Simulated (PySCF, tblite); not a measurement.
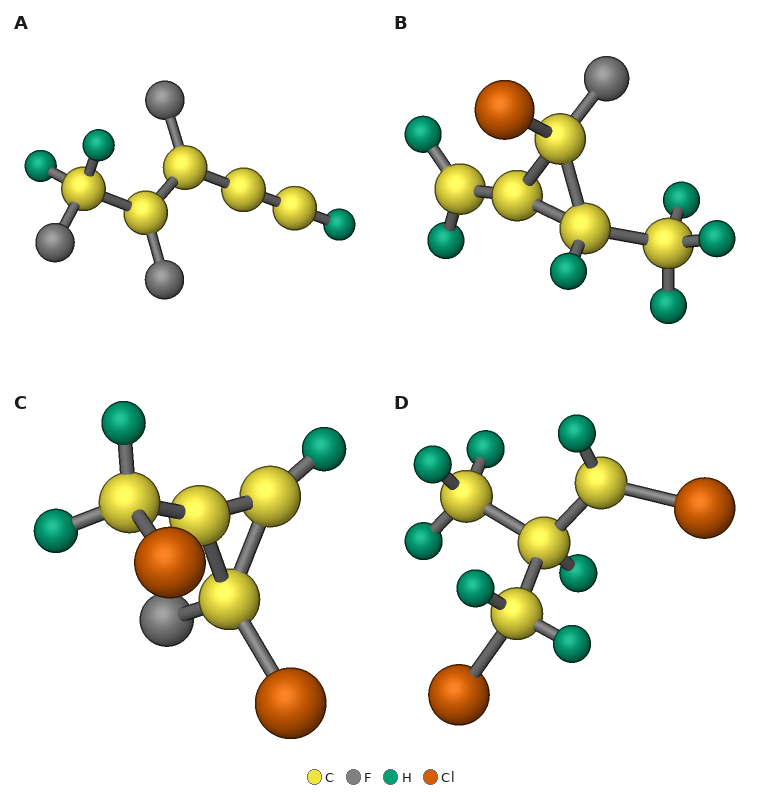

Simulated data, not a measurement (program: PySCF and tblite).

```xyz
13
charge 1, multiplicity 2
C     1.7161   -0.1689   -1.2130
C     0.6906    0.1933   -0.5170
C    -0.6822    0.3581   -0.0848
C    -1.5180   -0.8331    0.2992
C     0.3965    0.8283    0.8978
F     0.6862    0.0446    1.9289
Cl    0.8005    2.4694    1.1561
H     1.5905   -0.6503   -2.1779
H     2.7449   -0.0252   -0.9103
H    -1.2283    1.1809   -0.5430
H    -1.9966   -1.2199   -0.6005
H    -2.2802   -0.5393    1.0171
H    -0.9243   -1.6374    0.7296
```

Which panel shows the molecule in this file?

B. The file holds C5H6ClF(+), `[CH2+][C]1[C@@H](C)[C@]1(F)Cl`.

Run times: 4 timed runs behind this (inputs of 10 to 13 atoms) took 0.26 to 49 s of wall time each, on one thread of AMD EPYC 7B13 or Intel Xeon at 2.6 GHz. The hosts were shared with other jobs.
